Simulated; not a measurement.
# Sb2S: one candidate structure, part 2 of 3

Where does Sb2S go from the start given, anti-cadmium chloride type (R-3m, No. 166)?

DFT r2SCAN, scalar-relativistic, plane waves, PAW. The steps go on from the part before.

## (3) Rough relaxation on the coarse mesh

input.yaml

```yaml
crystal:
  lattice:
    - [1.9653520029, 1.1346965079, 5.9358658112]
    - [-1.9653520029, 1.1346965079, 5.9358658112]
    - [0.0, -2.2693930159, 5.9358658112]
  atoms:
    - { symbol: Sb, position: [0.75, 0.75, 0.75] }
    - { symbol: Sb, position: [0.25, 0.25, 0.25] }
    - { symbol: S, position: [0.0, 0.0, 0.0] }
basis:
  ecutwfc: 500
kpoints:
  mp_grid: { grid: [6, 6, 6] }
hamiltonian:
  xc: r2scan
scf:
  occupations: { method: gaussian, width: 0.1 }
  lower_state_search: "off"
output:
  forces: true
  stress: true
  eigenvalues: true
relax:
  adjacent_minimum: "off"
  f_tol: 0.04
  max_steps: 70
  cell: { stress_tol: 0.4 }
```

Run with:

```bash
> dft run input.yaml --threads 1 --pin off --max-ram 2560MiB --backend cpu --events-out ev --progress --plain --runs-dir out
```

Standard output:

```text
Warning: RAYON_NUM_THREADS=1 ignored (pool sized by the plan → 1); use --threads N
basis.fft_grid_basis auto: the FFT boxes are laid along the combinations [[1, 0, -1], [0, 1, -1], [0, 0, 1]] of the cell's own vectors, 3.931, 3.931 and 6.355 Å long. The dense box has 30×30×48 points. Along the cell's own vectors, as sized, it would have 48×48×48, 2.56 times as many. Of the 12 symmetry operations that the crystal satisfies within crystal.symmetry.tolerance (time reversal apart; of a slab, those that keep its plane) the dense box along the cell's own vectors carries 12, and the one as laid loses 8 of those. basis.fft_grid_basis: typed keeps the cell's own vectors: state it where this run's energies or levels are differenced outside the engine with another run's, or held beside a run that keeps those vectors.
Engine: dft, x86_64-unknown-linux-gnu
Pseudopotentials: kind: paw
Pseudopotential: Sb, paw, valence charge 15, recommended cutoff 500 eV (meta_gga), Sb.paw
Pseudopotential: S, paw, valence charge 6, recommended cutoff 500 eV (meta_gga), S.paw
Functional definition: r2SCAN
  parameter k0 = 0.174
  parameter k1 = 0.065
  parameter a1 = 4.9479
  exchange = r2scan_x(k0 = k0, k1 = k1, a1 = a1)
  correlation = r2scan_c
Crystal: 3 atoms, lattice volume = 79.425 Å³
Basis set: ecut = 500 eV, 2013 PW (Γ), FFT grids on a1−a3, a2−a3, a3, exchange–correlation on 120×120×192 points (64 copies of the dense FFT grid, shifted against one another)
Bands: 22, of which v1, the nominal top of the filled ones, is band 18 counted from 1 (17 counted from 0)
Symmetry: 12 space group operations
Space group: R-3m (ITA 166), of the structure as read, at distance tolerance 4.3e-5 Å
k-points: 32 of 216
Non-local potential: Sb, projectors of the file, l = 0: 2, l = 1: 2, l = 2: 2, l = 3: 2
Non-local potential: S, projectors of the file, l = 0: 2, l = 1: 2, l = 2: 2
PAW form: soft (Blöchl's): semilocal exchange-correlation on the pseudo side does not see the compensation charge
PAW frozen core: Sb, regenerated for the run's functional (the file was generated under x = pbe(κ = 0.804, μ = 0.2195149727645171), c = pbe(β = 0.06672455060314922))
PAW frozen core: S, regenerated for the run's functional (the file was generated under x = pbe(κ = 0.804, μ = 0.2195149727645171), c = pbe(β = 0.06672455060314922))
PAW one-centre angular grid: Sb, 590 points (default); XC on 160 Gauss nodes
PAW one-centre angular grid: S, 302 points (default); XC on 160 Gauss nodes
Initial density: superposition of atomic densities (neutral atoms: chi_scale 0, normalization atom), corrected by the library's trained network
Initial wavefunctions: pseudopotential atomic-orbital guess
Functional: x = r2scan, c = r2scan; τ floored in thin density (d = 2e-4 eV/Å³)
SCF iter   1: F=-13902.288552 eV  HF=-13902.279324 eV  |F-HF|=9.23e-3  |Δ(HF+E_count)|=         —  Δρ=5.40e-3  dr2=2.72e-2  dr2_τ=4.70e-3  ethr=1.77e-3  ⟨swp⟩=6.3  Hψ=3593  notcnv=0
preconditioner: auto → Kerker (q_TF=auto, 2.391 Å⁻¹)  [metal: Δε(μ)=0.027 eV  Ē_g=8.549 eV  σ=0.100 eV  W_gap=0.15  n_scr=22 (ndim 8)  ℏωp=16.7 eV  f_vac=0.000  D(μ)=3.99/eV (n_scr^D=28)]
SCF iter   2: F=-13902.302330 eV  HF=-13902.303174 eV  |F-HF|=8.44e-4  |Δ(HF+E_count)|=   2.39e-2  Δρ=2.66e-3  dr2=5.83e-3  dr2_τ=2.45e-4  ethr=7.55e-5  ⟨swp⟩=2.0  Hψ=1438  notcnv=0
SCF iter   3: F=-13902.304226 eV  HF=-13902.304367 eV  |F-HF|=1.40e-4  |Δ(HF+E_count)|=   1.19e-3  Δρ=9.50e-4  dr2=1.15e-3  dr2_τ=1.84e-5  ethr=1.62e-5  ⟨swp⟩=1.9  Hψ=879  notcnv=0
SCF iter   4: F=-13902.304648 eV  HF=-13902.304649 eV  |F-HF|=1.41e-6  |Δ(HF+E_count)|=   2.82e-4  Δρ=2.52e-4  dr2=7.52e-5  dr2_τ=7.76e-7  ethr=3.19e-6  ⟨swp⟩=2.0  Hψ=1057  notcnv=0
SCF iter   5: F=-13902.304667 eV  HF=-13902.304666 eV  |F-HF|=1.62e-6  |Δ(HF+E_count)|=   1.67e-5  Δρ=4.53e-5  dr2=2.79e-6  dr2_τ=8.44e-8  ethr=2.09e-7  ⟨swp⟩=2.0  Hψ=943  notcnv=0
SCF iter   6: F=-13902.304668 eV  HF=-13902.304668 eV  |F-HF|=2.48e-7  |Δ(HF+E_count)|=   2.21e-6  Δρ=2.04e-5  dr2=4.95e-7  dr2_τ=1.33e-8  ethr=7.76e-9  ⟨swp⟩=2.3  Hψ=1041  notcnv=0
SCF iter   7: F=-13902.304668 eV  HF=-13902.304668 eV  |F-HF|=3.47e-8  |Δ(HF+E_count)|=   3.66e-7  Δρ=6.26e-6  dr2=4.33e-8  dr2_τ=7.27e-10  ethr=2.78e-10  ⟨swp⟩=6.0  Hψ=3078  notcnv=0
SCF 1 converged in 7 iterations: F = -13902.304668 eV  dr2 = 4.33e-8
relax step   1: F+E_penalty+E_count = -13902.30466830 eV  Δ(F+E_penalty+E_count) = +0.000e0 eV  max|allowed force component| = 2.009e0 eV/Å  Δτ_max = 0.0000 Å  P = +3.040 GPa  Ω = 79.425 Å³  (7 SCF iters, dr2 threshold 1.00e-7 eV, accepted)
Crystal: 3 atoms, lattice volume = 79.569 Å³
Basis set: ecut = 500 eV, 2025 PW (Γ), FFT grids on a1−a3, a2−a3, a3, exchange–correlation on 120×120×192 points (64 copies of the dense FFT grid, shifted against one another)
Initial density: handed on by an earlier stage of this run
Initial wavefunctions: those handed on with the density
iter 1 solved again at ethr=3.06e-4 eV; its pass at ethr=3.10e-3 eV (dr2=1.10e-1 eV) is discarded
SCF iter   1: F=-13902.847659 eV  HF=-13902.423703 eV  |F-HF|=4.24e-1  |Δ(HF+E_count)|=         —  Δρ=9.49e-3  dr2=1.14e-1  dr2_τ=1.09e0  ethr=3.06e-4  ⟨swp⟩=1.0  Hψ=4372  notcnv=0
preconditioner: auto → Kerker (q_TF=auto, 2.390 Å⁻¹)  [metal: Δε(μ)=0.071 eV  Ē_g=8.360 eV  σ=0.100 eV  W_gap=0.38  n_scr=22 (ndim 8)  ℏωp=16.7 eV  f_vac=0.000  D(μ)=1.67/eV (n_scr^D=8)]
SCF iter   2: F=-13902.996610 eV  HF=-13902.994966 eV  |F-HF|=1.64e-3  |Δ(HF+E_count)|=   5.71e-1  Δρ=3.91e-3  dr2=9.48e-3  dr2_τ=1.89e-3  ethr=3.06e-4  ⟨swp⟩=3.6  Hψ=1804  notcnv=0  defer=3
preconditioner: auto → Resta (q_TF=auto, 2.390 Å⁻¹)  ε∞=5.0  [insulator: Δε(μ)=0.168 eV  Ē_g=8.316 eV  σ=0.100 eV  W_gap=0.77  n_scr=22 (ndim 8)  ℏωp=16.7 eV  f_vac=0.000  D(μ)=1.35/eV (n_scr^D=2)  ε∞_Penn≈5.0]
SCF iter   3: F=-13902.997921 eV  HF=-13902.996720 eV  |F-HF|=1.20e-3  |Δ(HF+E_count)|=   1.75e-3  Δρ=2.57e-3  dr2=3.92e-3  dr2_τ=6.25e-5  ethr=2.63e-5  ⟨swp⟩=1.7  Hψ=1082  notcnv=0
SCF iter   4: F=-13902.998348 eV  HF=-13902.998356 eV  |F-HF|=8.22e-6  |Δ(HF+E_count)|=   1.64e-3  Δρ=2.83e-4  dr2=1.34e-4  dr2_τ=7.76e-6  ethr=1.09e-5  ⟨swp⟩=3.0  Hψ=1407  notcnv=0
SCF iter   5: F=-13902.998399 eV  HF=-13902.998399 eV  |F-HF|=5.69e-7  |Δ(HF+E_count)|=   4.32e-5  Δρ=1.96e-4  dr2=3.64e-5  dr2_τ=1.26e-6  ethr=3.72e-7  ⟨swp⟩=2.0  Hψ=868  notcnv=0
SCF iter   6: F=-13902.998409 eV  HF=-13902.998412 eV  |F-HF|=3.01e-6  |Δ(HF+E_count)|=   1.23e-5  Δρ=7.40e-5  dr2=7.38e-6  dr2_τ=1.69e-7  ethr=1.01e-7  ⟨swp⟩=2.0  Hψ=911  notcnv=0
SCF iter   7: F=-13902.998411 eV  HF=-13902.998412 eV  |F-HF|=3.83e-7  |Δ(HF+E_count)|=   3.48e-7  Δρ=2.85e-5  dr2=9.83e-7  dr2_τ=1.34e-8  ethr=2.05e-8  ⟨swp⟩=3.0  Hψ=1322  notcnv=0
SCF iter   8: F=-13902.998412 eV  HF=-13902.998412 eV  |F-HF|=1.17e-7  |Δ(HF+E_count)|=   4.01e-8  Δρ=1.21e-5  dr2=2.12e-7  dr2_τ=2.83e-9  ethr=8.33e-10  ⟨swp⟩=6.1  Hψ=2944  notcnv=0
SCF 2 converged in 8 iterations: F = -13902.998412 eV  dr2 = 2.12e-7
relax step   2: F+E_penalty+E_count = -13902.99841172 eV  Δ(F+E_penalty+E_count) = -6.937e-1 eV  max|allowed force component| = 1.357e0 eV/Å  Δτ_max = 0.1949 Å  P = -1.566 GPa  Ω = 79.569 Å³  energy of the carried Pulay correction = -1.023e-5 eV  (8 SCF iters, dr2 threshold 3.00e-7 eV, accepted)
Crystal: 3 atoms, lattice volume = 75.442 Å³
Basis set: ecut = 500 eV, 1881 PW (Γ), FFT grids on a1−a3, a2−a3, a3, exchange–correlation on 120×120×192 points (64 copies of the dense FFT grid, shifted against one another)
iter 1 solved again at ethr=2.52e-4 eV; its pass at ethr=3.10e-3 eV (dr2=9.06e-2 eV) is discarded
SCF iter   1: F=-13903.268118 eV  HF=-13902.931736 eV  |F-HF|=3.36e-1  |Δ(HF+E_count)|=         —  Δρ=9.78e-3  dr2=9.52e-2  dr2_τ=1.08e0  ethr=2.52e-4  ⟨swp⟩=1.1  Hψ=4294  notcnv=0
preconditioner: auto → Kerker (q_TF=auto, 2.412 Å⁻¹)  [metal: Δε(μ)=0.082 eV  Ē_g=8.602 eV  σ=0.100 eV  W_gap=0.44  n_scr=22 (ndim 8)  ℏωp=17.1 eV  f_vac=0.000  D(μ)=2.74/eV (n_scr^D=22)]
SCF iter   2: F=-13903.392349 eV  HF=-13903.390975 eV  |F-HF|=1.37e-3  |Δ(HF+E_count)|=   4.59e-1  Δρ=4.06e-3  dr2=1.01e-2  dr2_τ=1.56e-3  ethr=2.52e-4  ⟨swp⟩=3.1  Hψ=1835  notcnv=0
SCF iter   3: F=-13903.393437 eV  HF=-13903.392552 eV  |F-HF|=8.85e-4  |Δ(HF+E_count)|=   1.58e-3  Δρ=2.78e-3  dr2=5.16e-3  dr2_τ=5.94e-5  ethr=2.81e-5  ⟨swp⟩=1.2  Hψ=949  notcnv=0
SCF iter   4: F=-13903.394422 eV  HF=-13903.394329 eV  |F-HF|=9.32e-5  |Δ(HF+E_count)|=   1.78e-3  Δρ=4.72e-4  dr2=1.83e-4  dr2_τ=4.00e-6  ethr=1.43e-5  ⟨swp⟩=2.0  Hψ=1050  notcnv=0
SCF iter   5: F=-13903.394440 eV  HF=-13903.394429 eV  |F-HF|=1.03e-5  |Δ(HF+E_count)|=   1.00e-4  Δρ=1.82e-4  dr2=3.97e-5  dr2_τ=5.38e-7  ethr=5.09e-7  ⟨swp⟩=2.0  Hψ=935  notcnv=0
SCF iter   6: F=-13903.394447 eV  HF=-13903.394447 eV  |F-HF|=4.64e-7  |Δ(HF+E_count)|=   1.72e-5  Δρ=3.93e-5  dr2=1.16e-6  dr2_τ=2.77e-8  ethr=1.10e-7  ⟨swp⟩=2.0  Hψ=926  notcnv=0
SCF iter   7: F=-13903.394447 eV  HF=-13903.394447 eV  |F-HF|=1.56e-7  |Δ(HF+E_count)|=   7.18e-7  Δρ=1.26e-5  dr2=2.71e-7  dr2_τ=7.03e-9  ethr=8.33e-10  ⟨swp⟩=7.0  Hψ=3577  notcnv=0
SCF 3 converged in 7 iterations: F = -13903.394447 eV  dr2 = 2.71e-7
relax step   3: F+E_penalty+E_count = -13903.39444710 eV  Δ(F+E_penalty+E_count) = -3.960e-1 eV  max|allowed force component| = 3.604e-1 eV/Å  Δτ_max = 0.1948 Å  P = -0.292 GPa  Ω = 75.442 Å³  energy of the carried Pulay correction = +2.906e-4 eV  (7 SCF iters, dr2 threshold 3.00e-7 eV, accepted)
[... 11 lines left out ...]
relax step   4: F+E_penalty+E_count = -13903.41445168 eV  Δ(F+E_penalty+E_count) = -2.000e-2 eV  max|allowed force component| = 2.290e-1 eV/Å  Δτ_max = 0.0248 Å  P = +0.315 GPa  Ω = 74.957 Å³  energy of the carried Pulay correction = +3.271e-4 eV  (6 SCF iters, dr2 threshold 3.00e-7 eV, accepted)
[... 12 lines left out ...]
relax step   5: F+E_penalty+E_count = -13903.41620211 eV  Δ(F+E_penalty+E_count) = -1.750e-3 eV  max|allowed force component| = 4.491e-1 eV/Å  Δτ_max = 0.0814 Å  P = +2.540 GPa  Ω = 74.481 Å³  energy of the carried Pulay correction = +3.630e-4 eV  (7 SCF iters, dr2 threshold 3.00e-7 eV, accepted)
[... 12 lines left out ...]
relax step   6: F+E_penalty+E_count = -13903.44619020 eV  Δ(F+E_penalty+E_count) = -2.999e-2 eV  max|allowed force component| = 3.254e-2 eV/Å  Δτ_max = 0.0477 Å  P = +0.432 GPa  Ω = 75.466 Å³  energy of the carried Pulay correction = +2.889e-4 eV  (7 SCF iters, dr2 threshold 3.00e-7 eV, accepted)
[... 11 lines left out ...]
relax step   7: F+E_penalty+E_count = -13903.45252778 eV  Δ(F+E_penalty+E_count) = -6.338e-3 eV  max|allowed force component| = 4.810e-3 eV/Å  Δτ_max = 0.0054 Å  P = +0.508 GPa  Ω = 75.879 Å³  energy of the carried Pulay correction = +2.580e-4 eV  (6 SCF iters, dr2 threshold 3.00e-7 eV, accepted)
[... 11 lines left out ...]
relax step   8: F+E_penalty+E_count = -13903.45334210 eV  Δ(F+E_penalty+E_count) = -8.143e-4 eV  max|allowed force component| = 1.157e-2 eV/Å  Δτ_max = 0.0028 Å  P = -0.155 GPa  Ω = 76.604 Å³  energy of the carried Pulay correction = +2.043e-4 eV  (6 SCF iters, dr2 threshold 3.00e-7 eV, accepted)
Basis set: ecut = 500 eV, 1935 PW (Γ), FFT grids on a1−a3, a2−a3, a3, exchange–correlation on 120×120×180 points (64 copies of the dense FFT grid, shifted against one another)
Initial wavefunctions: pseudopotential atomic-orbital guess (no wavefunctions were taken with the density)
iter 1 solved again at ethr=1.14e-7 eV; its pass at ethr=3.10e-3 eV (dr2=4.11e-5 eV) is discarded
SCF iter   1: F=-13903.453162 eV  HF=-13903.453161 eV  |F-HF|=6.88e-7  |Δ(HF+E_count)|=         —  Δρ=2.34e-5  dr2=4.95e-8  dr2_τ=1.85e-7  ethr=1.14e-7  ⟨swp⟩=3.2  Hψ=5555  notcnv=0
preconditioner: auto → Kerker (q_TF=auto, 2.406 Å⁻¹)  [metal: Δε(μ)=0.024 eV  Ē_g=8.529 eV  σ=0.100 eV  W_gap=0.13  n_scr=22 (ndim 8)  ℏωp=17.0 eV  f_vac=0.000  D(μ)=1.38/eV (n_scr^D=2)]
SCF iter   2: F=-13903.453161 eV  HF=-13903.453161 eV  |F-HF|=1.47e-7  |Δ(HF+E_count)|=   4.06e-7  Δρ=1.25e-5  dr2=1.84e-8  dr2_τ=1.76e-8  ethr=1.37e-10  ⟨swp⟩=2.3  Hψ=1265  notcnv=0
SCF iter   3: F=-13903.453162 eV  HF=-13903.453162 eV  |F-HF|=5.28e-10  |Δ(HF+E_count)|=   1.55e-7  Δρ=1.23e-6  dr2=1.35e-9  dr2_τ=1.43e-10  ethr=5.33e-12  ⟨swp⟩=4.3  Hψ=3537  notcnv=0
SCF 9 converged in 3 iterations: F = -13903.453162 eV  dr2 = 1.35e-9
relax step   9: F+E_penalty+E_count = -13903.45316151 eV  Δ(F+E_penalty+E_count) = +1.806e-4 eV  max|allowed force component| = 1.145e-2 eV/Å  Δτ_max = 0.0000 Å  P = -0.156 GPa  Ω = 76.604 Å³  stress off target by 2.71e-1 GPa  SCF on the basis re-selected at this cell (its energy is not comparable with the rows above)  (3 SCF iters)
basis re-selected at this cell: Δ(F+E_penalty+E_count) = +1.806e-4 eV, ΔP = -0.001 GPa vs the last step (what re-selecting the basis moved, of the pressure what is left beyond the Pulay correction that the steps carried, after the strain that the cell walked since its last selection, with what the two solves' SCF thresholds leave and, on support functions, any second-order correction that the steps lacked; it is no measure of the basis error at this ecutwfc). The dense FFT grid was sized anew with the basis: this SCF ran on 30×30×45 points, the steps before it on 30×30×48, so part of this shift can come from that change (see relax.cell in the input reference). This SCF's stress stands 2.71e-1 GPa from its target on what of the cell is left free (relax.cell.stress_tol is 4.00e-1 GPa) and its largest allowed force component is 1.14e-2 eV/Å (relax.f_tol is 4.00e-2 eV/Å): within both
SCF converged after 3 iterations
Free energy (F): -13903.453162 eV
Harris-Foulkes:  -13903.453162 eV  (|F-HF|=5.28e-10)
Internal energy: -13903.446284 eV  (E = F + TS)
E sigma→0 (E₀):  -13903.449723 eV
Entropy (-TS):   -0.006877 eV (-2.292 meV/atom)
Fermi energy:    9.527522 eV
--- Per-component energies (eV) ---
  E_band       = -353.134666
  E_kinetic    = 516.020495
  E_local      = -3324.456561  (includes V_loc(G=0)·N_el)
  E_nonlocal   = 753.648069
  E_hartree    = 1498.555803
  E_xc         = -344.972317
  E_vxc        = -298.363958  (∫ρ·V_xc dr)
  E_paw        = -9811.588893  (= ΣΔE_a)
  E_vpaw       = -1015.494084  (= ΣTr[D̂ρ^β])
  E_aug_tail   = -0.000000  (compensation charges beyond the density's cutoff)
  E_vtau       = 18.399376  (kinetic-family band-sum trace: ∫τ·v_τ [+ j·A + Jᵃ·Aᵃ] dr)
  E_ewald      = -3191.555188
  E_core_change = 0.902307  (= ΣΔE_core)
  E_smearing   = -0.006877  (= −TS)
  E_closure    = -0.000000  (closes the sum)
  Σ components = -13903.453162   (vs F -13903.453162, Δ=0.00e0)
--- Forces (eV/Å), atoms counted from 1 ---
  atom   1  Sb     0.00000000     0.00000000    -0.01144991
  atom   2  Sb    -0.00000000    -0.00000000     0.01144991
  atom   3  S      0.00000000     0.00000000    -0.00000000
  max |Σ_I F_I| component: 3.70e-17 eV/Å
--- Stress (GPa, compression-positive) ---
       -0.098210       0.000000       0.000000
        0.000000      -0.098210       0.000000
        0.000000       0.000000      -0.271312
  P = ⅓ Tr σ = -0.1559 GPa (-1.559 kbar)
--- Band table (eV; the first three rows and the last of 32) ---
  k-point 0: bands = ["-20.6091", "-20.6091", "-20.5650", "-20.5387", "-20.5387", "-20.4939", "-20.4740", "-20.4740", "-20.4313", "-20.4313", "-5.2692", "-1.3719", "0.7651", "7.1500", "7.1500", "8.4283", "8.5152", "9.4326", "9.4326", "12.4314", "12.4314", "14.5656"]
  k-point 1: bands = ["-20.6078", "-20.6023", "-20.5586", "-20.5384", "-20.5319", "-20.4967", "-20.4759", "-20.4752", "-20.4417", "-20.4315", "-5.0199", "-1.2571", "1.0463", "5.5431", "6.6108", "6.8715", "8.9489", "9.5278", "10.6079", "11.6229", "12.9151", "13.4799"]
  k-point 2: bands = ["-20.6054", "-20.5836", "-20.5531", "-20.5260", "-20.5150", "-20.5078", "-20.4822", "-20.4775", "-20.4663", "-20.4323", "-4.4135", "-0.8499", "1.0497", "4.2008", "5.2663", "6.4376", "8.1606", "8.9299", "9.7671", "10.8051", "13.3720", "13.7368"]
  k-point 31: bands = ["-20.6077", "-20.6077", "-20.5662", "-20.5380", "-20.5380", "-20.4925", "-20.4747", "-20.4747", "-20.4327", "-20.4327", "-4.8529", "-2.9326", "3.2629", "5.8456", "6.9215", "6.9215", "10.5431", "10.5431", "11.2251", "11.3905", "11.3905", "12.7775"]
--- Relaxed structure (8 steps of the walk, 8 accepted, 1 SCFs on fresh bases) ---
  F+E_penalty+E_count = -13903.45316151 eV   max|allowed force component| = 1.145e-2 eV/Å   (the final SCF, on the basis selected at the relaxed cell)
  cell:  # Å, volume = 76.6037 Å³
    - [1.9714166770497694, 1.1381979491636256, 5.689870156694728]
    - [-1.9714166770497694, 1.1381979491636256, 5.689870156694728]
    - [7.03748491985304e-35, -2.2763958983751804, 5.689870156685141]
  atoms:
    - { symbol: Sb, position: [0.7756284609907796, 0.7756284609907796, 0.7756284609907799] }
    - { symbol: Sb, position: [0.22437153900922016, 0.22437153900922016, 0.22437153900922022] }
    - { symbol: S, position: [-7.793183701478672e-19, -7.793183701478672e-19, -7.793183700824947e-19] }
```

Wall time 70 s (1 thread of Intel Xeon Platinum 8375C at 2.90GHz (Ice Lake), shared host); peak memory 0.63 GiB.

Relaxation path:

| step | energy from step 1 (eV/cell) | largest force component (eV/Å) | pressure (GPa) | volume (Å³) |
| --- | --- | --- | --- | --- |
| 1 | 0.0000 | 2.0086 | 3.04 | 79.42 |
| 2 | -0.6937 | 1.3565 | -1.57 | 79.57 |
| 3 | -1.0898 | 0.3604 | -0.29 | 75.44 |
| 4 | -1.1098 | 0.2290 | 0.32 | 74.96 |
| 5 | -1.1115 | 0.4491 | 2.54 | 74.48 |
| 6 | -1.1415 | 0.0325 | 0.43 | 75.47 |
| 7 | -1.1479 | 0.0048 | 0.51 | 75.88 |
| 8 | -1.1487 | 0.0116 | -0.15 | 76.60 |
| 9 | -1.1485 | 0.0115 | -0.16 | 76.60 |

Step 1 is the start. Step 9 repeats the geometry before it on a plane-wave basis chosen anew for that cell, so its energy need not be comparable with the rows above.

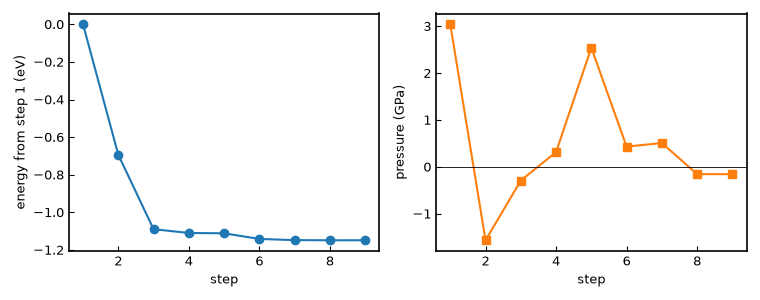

Energy and pressure along the relaxation.

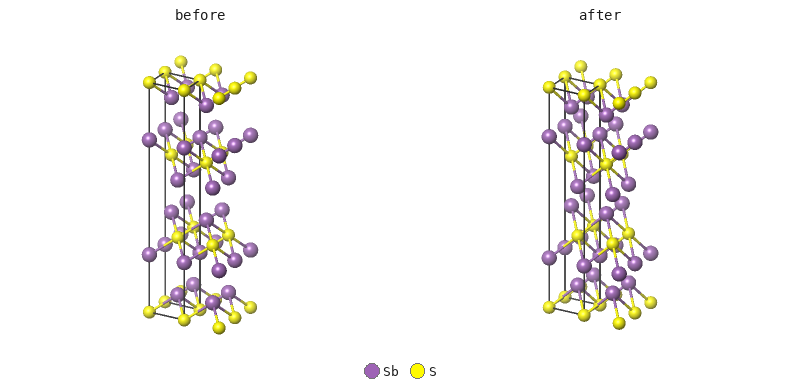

The structure before (left) and after (right) the relaxation, drawn at the same scale.

Lengths and angles in the start's conventional setting:

|  | before | after | change |
| --- | --- | --- | --- |
| a (Å) | 3.931 | 3.943 | +0.3 % |
| b (Å) | 3.931 | 3.943 | +0.3 % |
| c (Å) | 17.808 | 17.070 | -4.1 % |
| volume (Å³/atom) | 26.47 | 25.53 | -3.6 % |
| shortest distance (Å) | 2.712 | 2.940 | +8.4 % |
| space group (0.01 Å) | R-3m | R-3m | same |

The run keeps the 12 symmetry operations of the start, so it could not have lowered the symmetry.

(Continued in part 3 of 3.)
